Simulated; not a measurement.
**Single-point calculation of WS (part 1 of 3)**

System: WS (Fm-3m, 4 atoms in the cell).
Method: DFT r2SCAN+U, scalar-relativistic, plane waves, PAW, Ueff = 6.2 eV on W d.

The structure was built on a prototype by a generator; it need not be a known phase. The run did not end well. It belongs to a series of runs on one base structure; here: antiferromagnetic, doubled cell, propagation vector (0, 1/2, 1/2). Figures and captions count atoms from 1; the log counts them from 0 in places.

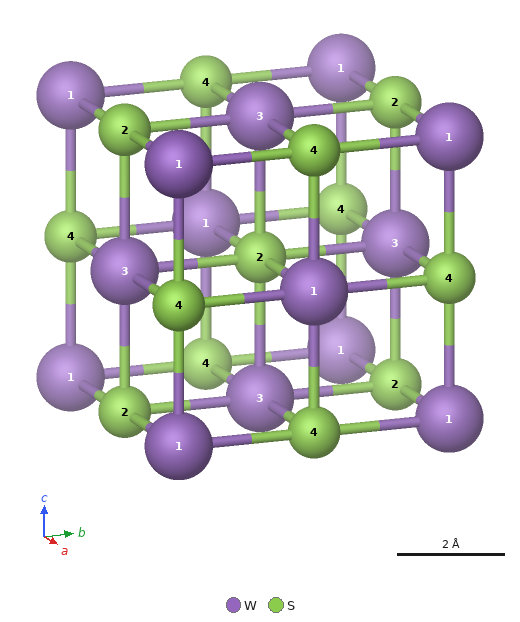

The input geometry (ball-and-stick view of the cell 2 times as large as that of the calculation, set on its symmetry axes, seen slightly off an axis; atoms are numbered from 1 in the order of the input). An atom can appear more than once, as a periodic image. Near neighbours in the periodic cell (some may lie outside the picture): W has 6 S at 2.73 Å; S has 6 W at 2.73 Å.

## What the run reported

| quantity | value |
| --- | --- |
| outcome | stopped at the time limit |
| space group (tolerance 0.01 Å) | Fm-3m (225) |
| hardware | 1 thread of Intel Xeon @ 2.50GHz (Skylake/Cascade Lake), 189 GiB of memory available, shared host |
| wall time | 10 min |
| peak memory | 2.2 GiB |

The run was cut off by its time limit, so the output is incomplete. The electronic state found may not be the lowest one.

## Input file
```yaml
crystal:
  lattice:
    - [0.0, 2.7299472644, 2.7299472644]
    - [5.4598945288, 2.7299472644, 2.7299472644]
    - [5.4598945288, 5.4598945288, 0.0]
  atoms:
    - { symbol: W, position: [1.0, 0.0, 1.0], spin: 1.0 }
    - { symbol: S, position: [0.5, 0.5, 0.0] }
    - { symbol: W, position: [1.0, 0.0, 0.5], spin: -1.0 }
    - { symbol: S, position: [0.5, 0.5, 0.5] }
basis:
  ecutwfc: 500
kpoints:
  mp_grid: { grid: [14, 14, 7] }
hamiltonian:
  xc: r2scan
  hubbard: { sites: [{ species: W, l: d, u_eff: 6.2 }] }
scf:
  occupations: { method: gaussian, width: 0.1 }
output:
  forces: true
  stress: true
  eigenvalues: true
  populations: true
magnetization:
  spin_polarized: true
```

Command:
```bash
dft run input.yaml --threads 1 --pin off --max-ram 2560MiB --backend cpu --events-out ev --progress --plain --runs-dir out
```

## What the program printed
```
basis.fft_grid_basis auto: the FFT boxes are laid along the combinations [[1, 0, 0], [0, 1, -1], [-1, 1, 0]] of the cell's own vectors, 3.861, 3.861 and 5.460 Å long. The dense box has 30×30×40 points. Along the cell's own vectors, as sized, it would have 30×50×60, 2.50 times as many. basis.fft_grid_basis: typed keeps the cell's own vectors: state it where this run's energies or levels are differenced outside the engine with another run's, or held beside a run that keeps those vectors.
W: projections on atomic orbitals take those of the free atom [Kr 4d10 4f14] 5s2 5p6 5d4 6s2, of charge +0.00 (hamiltonian.pseudopotentials.projection_atoms); the dataset's partial waves leave at most 6.5e-5 of an orbital's norm unspanned inside its sphere
S: projections on atomic orbitals take those of the free atom [Ne] 3s2 3p4, of charge +0.00 (hamiltonian.pseudopotentials.projection_atoms); the dataset's partial waves leave at most 1.6e-7 of an orbital's norm unspanned inside its sphere
Engine: dft, x86_64-unknown-linux-gnu
Pseudopotentials: kind: paw
Pseudopotential: W, paw, valence charge 14, recommended cutoff 500 eV (meta_gga), W.paw
Pseudopotential: S, paw, valence charge 6, recommended cutoff 500 eV (meta_gga), S.paw
Functional definition: r2SCAN
  parameter k0 = 0.174
  parameter k1 = 0.065
  parameter a1 = 4.9479
  exchange = r2scan_x(k0 = k0, k1 = k1, a1 = a1)
  correlation = r2scan_c
Crystal: 4 atoms, lattice volume = 81.381 Å³
Basis set: ecut = 500 eV, 2071 PW (Γ), FFT grids on a1, a2−a3, −a1+a2, exchange–correlation on 120×120×160 points (64 copies of the dense FFT grid, shifted against one another)
Bands: 26, of which v1, the nominal top of the filled ones, is band 20 counted from 1 (19 counted from 0)
Symmetry: 16 space group operations
Space group: P4/mmm (ITA 123), of the structure as read, at distance tolerance 4.3e-5 Å
Magnetic group: BNS 123.350 (UNI 1010), of the structure as read, at distance tolerance 4.3e-5 Å
k-points: 144 of 1372
Non-local potential: W, projectors of the file, l = 0: 3, l = 1: 2, l = 2: 2, l = 3: 1
Non-local potential: S, projectors of the file, l = 0: 2, l = 1: 2, l = 2: 2
PAW form: soft (Blöchl's): semilocal exchange-correlation on the pseudo side does not see the compensation charge
PAW frozen core: W, regenerated for the run's functional (the file was generated under x = pbe(κ = 0.804, μ = 0.2195149727645171), c = pbe(β = 0.06672455060314922))
PAW frozen core: S, regenerated for the run's functional (the file was generated under x = pbe(κ = 0.804, μ = 0.2195149727645171), c = pbe(β = 0.06672455060314922))
PAW one-centre angular grid: W, 590 points (default); XC on 160 Gauss nodes
PAW one-centre angular grid: S, 302 points (default); XC on 160 Gauss nodes
Initial density: superposition of atomic densities (chi_scale 0.1, normalization cell)
Starting moments: Σ|m| = 2 μB on 2 of 4 sites
Starting magnetic order: antiferromagnet; a translation exchanges its spin sublattices: spin-degenerate at every k-point
Initial wavefunctions: pseudopotential atomic-orbital guess
Functional: x = r2scan, c = r2scan; τ floored in thin density (d = 2e-4 eV/Å³)
iter 1 solved again at ethr=2.25e-3 eV; its pass at ethr=3.10e-3 eV (dr2=9.00e-1 eV) is discarded
```
